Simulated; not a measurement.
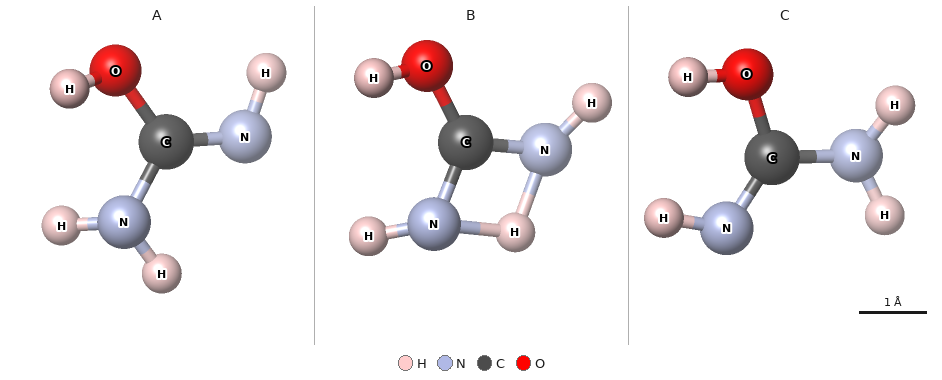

Three geometries of CH4N2O: a saddle point and the two minima that it joins, in shuffled order. The picture is a ball-and-stick view, seen from a free direction. Sticks join atoms that are closer than about 1.2 times the sum of their covalent radii (a little more with hydrogen).

Stationary points at PBE0-D4/def2-TZVP, single-point energies with CCSD(T)/CBS, RPA@PBE, BLYP-D4, PBE-D4, SPW92 (LDA), r2SCAN-D4 (def2-TZVPP where no basis is named). The energies are electronic, without zero-point or thermal terms, and both ends are the minima reached downhill from the saddle, with any fragments still in contact. CCSD(T)/CBS stands for a frozen-core estimate: MP2 correlation extrapolated from def2-TZVPP and def2-QZVPP, CCSD(T) minus MP2 from the smaller set.

Identify the saddle point and describe the reaction.

Frame B is the saddle point. From C over the saddle to A, a bond forms: H–N (2.48 → 1.35 → 1.01 Å). A bond breaks: H–N (1.00 → 1.33 → 2.44 Å). The saddle has one imaginary mode, 1939i cm⁻¹. With CCSD(T)/CBS the barrier is 2.11 eV from C and 2.06 eV from A, and A lies 0.05 eV above C.

```
      level  barrier from C (eV)  barrier from A (eV)  A less C (eV)
CCSD(T)/CBS                 2.11                 2.06           0.05
    RPA@PBE                 2.08                 2.04           0.04
    BLYP-D4                 1.95                 1.89           0.06
     PBE-D4                 1.82                 1.76           0.06
SPW92 (LDA)                 1.64                 1.57           0.07
  r2SCAN-D4                 1.98                 1.91           0.07
```

Against CCSD(T)/CBS, RPA@PBE comes closest on the barrier from C (−0.03 eV) and SPW92 (LDA) misses most (−0.47 eV).

Run times: 18 of the runs behind this (inputs of 8 atoms) needed 1 to 81 s of wall time each (median 2.9 s), on 2 threads of Arm Neoverse V1. For example: PBE-D4/def2-TZVPP (3 runs), 1.7 to 1.9 s each; BLYP-D4/def2-TZVPP (3 runs), 1.9 to 2.1 s each; r2SCAN-D4/def2-TZVPP (3 runs), 3.8 to 4 s each; PBE0-D4/def2-TZVP vibrational analysis (3 runs), 80 to 81 s each. The times give a sense of scale, and aren't a controlled comparison. The hosts were shared, so the times are rough. The program was a development build.
